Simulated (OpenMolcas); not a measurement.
# A workflow on CH4F2NSi (SMILES [CH2][Si](N)(F)F), part 2 of 4

OpenMolcas 26.06. The steps go on from the part before.

## (4) A calculation of the kind “spin-orbit” at CASPT2[IPEA 0](7,7)/ANO-R1 (sfX2C, RICD fitting, ipea shift 0 Eh, pt2 variant MS, 3 states averaged, second multiplicity 4) (run 3)

step3.input

```
&GATEWAY
  Coord
  9
  angstrom
  C       -0.763100       1.160900      -0.667300
  Si       0.513100      -0.062600      -0.222300
  N        0.040900      -1.027100       1.079700
  F        0.867500      -0.865400      -1.552600
  F        1.891100       0.605000       0.209000
  H       -1.341000       1.694200       0.079700
  H       -0.975600       1.430100      -1.696400
  H       -0.863600      -1.465700       1.112900
  H        0.719500      -1.515700       1.640200
  Basis=ANO-R1
  Group=NoSym
  RICD
  AMFI
  AngMom=0.0 0.0 0.0

&SEWARD

&RASSCF
  FileOrb=$CurrDir/step2.RasOrb
  Spin=2
  Nactel=7 0 0
  Inactive=21
  Ras2=7
  CIRoot=3 3 1
  OrbListing=Nothing
  OrbAppear=Compact

&CASPT2
  Multistate=all
  IPEA=0
  Sig1=0.2
>>> COPY $Project.JobMix JOB001

&RASSCF
  FileOrb=$CurrDir/step2.RasOrb
  Spin=4
  Nactel=7 0 0
  Inactive=21
  Ras2=7
  OrbListing=Nothing
  OrbAppear=Compact

&CASPT2
  IPEA=0
  Sig1=0.2
>>> COPY $Project.JobMix JOB002

&RASSI
  NrOfJobIphs=2 all
  SpinOrbit
  EJob
  SOCoupling=10
```

Launch:

```console
$ export MOLCAS_MEM=1860
$ pymolcas step3.input > step3.log
```

Log:

```text
--- Start Module: gateway ---

                                              &GATEWAY

                       available to each process: 1.9 GB of memory, 1 thread

++    Symmetry information:
      ---------------------

                    Character Table for C1

                             E
                    a        1  x, y, xy, Rz, z, xz, Ry, yz, Rx, I
--

++    Basis set information:
      ----------------------

      Basis set label: C.ANO-R...3S2P1D.

      Electronic valence basis set:
      ------------------
      Associated Effective Charge   6.000000 au
      Associated Actual Charge      6.000000 au
      Nuclear Model: Finite nucleus - Gaussian distribution
        Gaussian exponent, Xi/bohr**(-2):  6.80775E+08

      Shell  nPrim  nBasis  Cartesian Spherical Contaminant
         s      12       3        X
         p       7       2        X
         d       3       1                 X

      Basis set label: SI.ANO-R...4S3P1D.

      Electronic valence basis set:
      ------------------
      Associated Effective Charge  14.000000 au
      Associated Actual Charge     14.000000 au
      Nuclear Model: Finite nucleus - Gaussian distribution
        Gaussian exponent, Xi/bohr**(-2):  4.34677E+08

      Shell  nPrim  nBasis  Cartesian Spherical Contaminant
         s      16       4        X
         p      11       3        X
         d       7       1                 X

      Basis set label: N.ANO-R...3S2P1D.

      Electronic valence basis set:
      ------------------
      Associated Effective Charge   7.000000 au
      Associated Actual Charge      7.000000 au
      Nuclear Model: Finite nucleus - Gaussian distribution
        Gaussian exponent, Xi/bohr**(-2):  6.28656E+08

      Shell  nPrim  nBasis  Cartesian Spherical Contaminant
         s      13       3        X
         p       8       2        X
         d       4       1                 X

      Basis set label: F.ANO-R...3S2P1D.

      Electronic valence basis set:
      ------------------
      Associated Effective Charge   9.000000 au
      Associated Actual Charge      9.000000 au
      Nuclear Model: Finite nucleus - Gaussian distribution
        Gaussian exponent, Xi/bohr**(-2):  5.35469E+08

      Shell  nPrim  nBasis  Cartesian Spherical Contaminant
         s      13       3        X
         p       8       2        X
         d       4       1                 X

      Basis set label: H.ANO-R...2S1P.

      Electronic valence basis set:
      ------------------
      Associated Effective Charge   1.000000 au
      Associated Actual Charge      1.000000 au
      Nuclear Model: Finite nucleus - Gaussian distribution
        Gaussian exponent, Xi/bohr**(-2):  2.12482E+09

      Shell  nPrim  nBasis  Cartesian Spherical Contaminant
         s       7       2        X
         p       4       1        X
--

++    Molecular structure info:
      -------------------------

                    ************************************************
                    **** Cartesian Coordinates / bohr, angstrom ****
                    ************************************************

     Center  Label                x              y              z                     x              y              z
        1      C1              -1.442050       2.193783      -1.261014             -0.763100       1.160900      -0.667300
        2      SI2              0.969618      -0.118297      -0.420086              0.513100      -0.062600      -0.222300
        3      N3               0.077290      -1.940938       2.040337              0.040900      -1.027100       1.079700
[... 5 lines of this table left out ...]
        9      H9               1.359658      -2.864258       3.099529              0.719500      -1.515700       1.640200

                    ***************************************
                    *    InterNuclear Distances / bohr    *
                    ***************************************

               1 C1            2 SI2           3 N3            4 F4            5 F5            6 H6
    1 C1       0.000000
    2 SI2      3.445144        0.000000
    3 N3       5.504837        3.189350        0.000000
    4 F4       5.191936        3.011601        5.222766        0.000000
[... 4 lines of this table left out ...]
    9 H9       7.242077        4.481085        1.902334        6.163743        5.317606        7.787937

               7 H7            8 H8            9 H9
    7 H7       0.000000
    8 H8       7.627186        0.000000
    9 H9       9.000335        3.154626        0.000000

                    *******************************************
                    *    InterNuclear Distances / angstrom    *
                    *******************************************

               1 C1            2 SI2           3 N3            4 F4            5 F5            6 H6
    1 C1       0.000000
    2 SI2      1.823092        0.000000
    3 N3       2.913034        1.687731        0.000000
    4 F4       2.747454        1.593670        2.763769        0.000000
[... 4 lines of this table left out ...]
    9 H9       3.832342        2.371288        1.006672        3.261712        2.813956        4.121199

               7 H7            8 H8            9 H9
    7 H7       0.000000
    8 H8       4.036133        0.000000
    9 H9       4.762772        1.669356        0.000000

[... 66 lines left out ...]
      Nuclear repulsion energy =  250.66971138
[... 67 lines left out ...]
                                         RASSCF iterations: Energy and convergence statistics
[... 17 lines left out ...]
      Note: transformation to natural orbitals
[... 3 lines left out ...]
      energy=    -583.569904
[... 7 lines left out ...]
      printout of CI-coefficients larger than  0.05 for root  2
[... 1 line left out ...]
      conf/sym  1111111     Coeff  Weight
[... 6 lines left out ...]
      energy=    -583.321697
[... 6 lines left out ...]
      Natural orbitals and occupation numbers for root  1
[... 5 lines left out ...]
      Natural orbitals and occupation numbers for root  3
[... 6 lines left out ...]
++    Final optimization conditions:
[... 13 lines left out ...]
      Final state energy(ies):
[... 3 lines left out ...]
::    RASSCF root number  2 Total energy:   -583.38123799
[... 1 line left out ...]
      Von Neumann Entropy (Root   1) =  0.68978
[... 97 lines left out ...]
      Von Neumann Entropy (Root   2) =  0.74661
[... 97 lines left out ...]
      Von Neumann Entropy (Root   3) =  0.71975
[... 98 lines left out ...]
      Natural orbitals for root   1 are written to the RASORB.1 file
[... 1 line left out ...]
      Natural orbitals for root   3 are written to the RASORB.3 file
[... 1 line left out ...]
      Spin density orbitals for root   2 are written to the SPDORB.2 file
[... 54 lines left out ...]
      Imaginary shift                            0.00
[... 45 lines left out ...]
  FINAL CASPT2 RESULT:
[... 5 lines left out ...]
      Total energy:            -584.3390983419
[... 28 lines left out ...]
 Compute H0 matrices for state    2
[... 28 lines left out ...]
      Reference energy:        -583.3812379862
[... 5 lines left out ...]
      Reference weight:           0.82576
[... 54 lines left out ...]
  FINAL CASPT2 RESULT:
[... 5 lines left out ...]
      Total energy:            -584.1027179987
[... 24 lines left out ...]
::    CASPT2 Root  1     Total energy:   -584.33909834
[... 1 line left out ...]
::    CASPT2 Root  3     Total energy:   -584.10271800
[... 17 lines left out ...]
::    MS-CASPT2 Root  2     Total energy:   -584.15951072
[... 21 lines left out ...]
        Conf  SGUGA info        Occupation    Coefficient         Weight
[... 24 lines left out ...]
        Conf  SGUGA info        Occupation    Coefficient         Weight
[... 101 lines left out ...]
                                         RASSCF iterations: Energy and convergence statistics
[... 17 lines left out ...]
      Note: transformation to natural orbitals
[... 3 lines left out ...]
      energy=    -583.196496
[... 5 lines left out ...]
      Natural orbitals and occupation numbers for root  1
[... 6 lines left out ...]
++    Final optimization conditions:
[... 13 lines left out ...]
      Final state energy(ies):
[... 3 lines left out ...]
      Von Neumann Entropy (Root   1) =  1.65242
[... 98 lines left out ...]
      Natural orbitals for root   1 are written to the RASORB.1 file
[... 50 lines left out ...]
      Imaginary shift                            0.00
[... 44 lines left out ...]
  FINAL CASPT2 RESULT:
[... 5 lines left out ...]
      Total energy:            -583.9811940533
[... 24 lines left out ...]
::    CASPT2 Root  1     Total energy:   -583.98119405
[... 120 lines left out ...]
::    RASSI State    1     Total energy:    -584.33909937022122
[... 1 line left out ...]
::    RASSI State    3     Total energy:    -584.10271772021292
[... 17 lines left out ...]
++ Dipole transition strengths (spin-free states):
[... 10 lines left out ...]
++ Velocity transition strengths (spin-free states):
   -------------------------------------------------
     for osc. strength at least  1.00000000E-05

      From   To        Osc. strength     Einstein coefficients Ax, Ay, Az (sec-1)    Total A (sec-1)
     -----------------------------------------------------------------------------------------------
         1    2       9.40092917E-03  3.94036643E+06  5.80130635E+06  1.32564992E+02  9.74180535E+06
         2    3       2.05587778E-03  8.38140994E+03  1.79891514E+03  2.02877632E+05  2.13057957E+05
     -----------------------------------------------------------------------------------------------
--

++ Length and velocity gauge comparison (spin-free states):
   --------------------------------------------------------

 --------------------------------------------------
 A comparison between the dipole oscillator strengths in
 length and velocity gauge will be performed

     All dipole oscillator differences above the tolerance of   1.00000000E-01  will be printed

 Due to basis set deficiency these oscillator may be problematic

 The tolerance is defined as ABS(1-O_l/O_v)
 O_l : dipole oscillator strength in length gauge
 O_p : dipole oscillator strength in velocity gauge
 --------------------------------------------------

  Problematic transitions have been found

      From   To       Difference (%) Osc. st. (len.) Osc. st. (vel.)
     ---------------------------------------------------------------
         1    2            15.621108  7.93239983E-03  9.40092917E-03
         2    3            28.416879  1.47166147E-03  2.05587778E-03
     ---------------------------------------------------------------

 Number of problematic transitions =                     2

--

 Electric-dipole - electric-octupole not included
 Electric-dipole - magnetic-quadrupole not included

      ****************************************************************************************************
      *                                         Spin-orbit section                                       *
      ****************************************************************************************************

       Total energies including SO-coupling:
::    SO-RASSI State    1     Total energy:    -584.33909937631779
::    SO-RASSI State    2     Total energy:    -584.33909937631779
::    SO-RASSI State    3     Total energy:    -584.15951072535927
::    SO-RASSI State    4     Total energy:    -584.15951072535927
::    SO-RASSI State    5     Total energy:    -584.10271770669794
::    SO-RASSI State    6     Total energy:    -584.10271770669794
::    SO-RASSI State    7     Total energy:    -583.98119405325906
::    SO-RASSI State    8     Total energy:    -583.98119405325906
::    SO-RASSI State    9     Total energy:    -583.98119405312502
::    SO-RASSI State   10     Total energy:    -583.98119405312502

   Eigenvalues of complex Hamiltonian:
   -----------------------------------
  (Shifted by EMIN (a.u.) =       -584.3390993702)

 SO State       Relative EMIN(au)   Rel lowest level(eV)    D:o, cm**(-1)

     1            -0.0000000061        0.0000000000              0.0000
     2            -0.0000000061        0.0000000000              0.0000
     3             0.1795886449        4.8868561466          39415.1530
[... 6 lines of this table left out ...]
    10             0.3579053171        9.7390999889          78551.1389

 Weights of the five most important spin-orbit-free states for each spin-orbit state.

 SO State  Total energy (au)           Spin-free states, spin, and weights
 -------------------------------------------------------------------------------------------------------
    1        -0.000000       1 0.5  1.0000    3 0.5  0.0000    2 0.5  0.0000    4 1.5  0.0000
    2        -0.000000       1 0.5  1.0000    3 0.5  0.0000    2 0.5  0.0000    4 1.5  0.0000
    3         0.179589       2 0.5  1.0000    3 0.5  0.0000    1 0.5  0.0000    4 1.5  0.0000
[... 6 lines of this table left out ...]
   10         0.357905       4 1.5  1.0000    3 0.5  0.0000    1 0.5  0.0000    2 0.5  0.0000
 -------------------------------------------------------------------------------------------------------

      ****************************************************************************************************
      *                                    Special properties section                                    *
      ****************************************************************************************************

++ Dipole transition strengths (SO states):
   ----------------------------------------
        for osc. strength at least   1.00000000E-05

      From   To        Osc. strength     Einstein coefficients Ax, Ay, Az (sec-1)    Total A (sec-1)
     -----------------------------------------------------------------------------------------------
         1    3       7.93239850E-03  3.62143101E+06  4.59600712E+06  2.58771335E+03  8.22002584E+06
         2    4       7.93239850E-03  3.62143101E+06  4.59600712E+06  2.58771335E+03  8.22002584E+06
         3    5       1.47166199E-03  4.41362400E+03  5.13609959E+03  1.42963978E+05  1.52513702E+05
         4    6       1.47166199E-03  4.41362400E+03  5.13609959E+03  1.42963978E+05  1.52513702E+05
     -----------------------------------------------------------------------------------------------
--

++ Velocity transition strengths (SO states):
   ------------------------------------------
        for osc. strength at least   1.00000000E-05

      From   To        Osc. strength     Einstein coefficients Ax, Ay, Az (sec-1)    Total A (sec-1)
     -----------------------------------------------------------------------------------------------
         1    3       9.40092771E-03  3.94036575E+06  5.80130534E+06  1.32565776E+02  9.74180365E+06
         2    4       9.40092771E-03  3.94036575E+06  5.80130534E+06  1.32565776E+02  9.74180365E+06
         3    5       2.05587587E-03  8.38141243E+03  1.79891477E+03  2.02877591E+05  2.13057918E+05
         4    6       2.05587587E-03  8.38141243E+03  1.79891477E+03  2.02877591E+05  2.13057918E+05
     -----------------------------------------------------------------------------------------------
--

++ Length and velocity gauge comparison (SO states):

 --------------------------------------------------
 A comparison between the dipole oscillator strengths in
 length and velocity gauge will be performed

     All dipole oscillator differences above the tolerance of   1.00000000E-01  will be printed

 Due to basis set deficiency these oscillator may be problematic

 The tolerance is defined as ABS(1-O_l/O_v)
 O_l : dipole oscillator strength in length gauge
 O_p : dipole oscillator strength in velocity gauge
 --------------------------------------------------

  Problematic transitions have been found

      From   To       Difference (%) Osc. st. (len.) Osc. st. (vel.)
     ---------------------------------------------------------------
         1    3            15.621109  7.93239850E-03  9.40092771E-03
         2    4            15.621109  7.93239850E-03  9.40092771E-03
         3    5            28.416788  1.47166199E-03  2.05587587E-03
         4    6            28.416788  1.47166199E-03  2.05587587E-03
     ---------------------------------------------------------------

 Number of problematic transitions =                     4

--

 Electric-dipole - electric-octupole not included
--- Stop Module: rassi /rc=_RC_ALL_IS_WELL_ ---

.##################.
.# Happy landing! #.
.##################.

    Timing: Wall=50.23 User=45.73 System=4.24
```

Run time: 51 s. Hardware: 1 thread of Intel Xeon Platinum 8259CL at 2.50GHz (Skylake/Cascade Lake), shared host; peak memory 0.098 GiB.

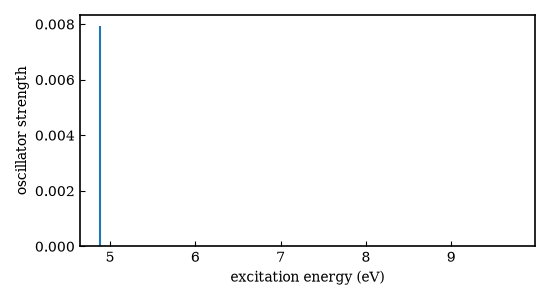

Vertical excitations as sticks.

The roots found:

| excited state | energy (eV) | strength | label |
| --- | --- | --- | --- |
| 1 | 4.887 | 0.0079 | doublet |
| 2 | 6.432 | 0.0000 | doublet |
| 3 | 9.739 | 0.0000 | quartet |

(Continued in part 3 of 4.)
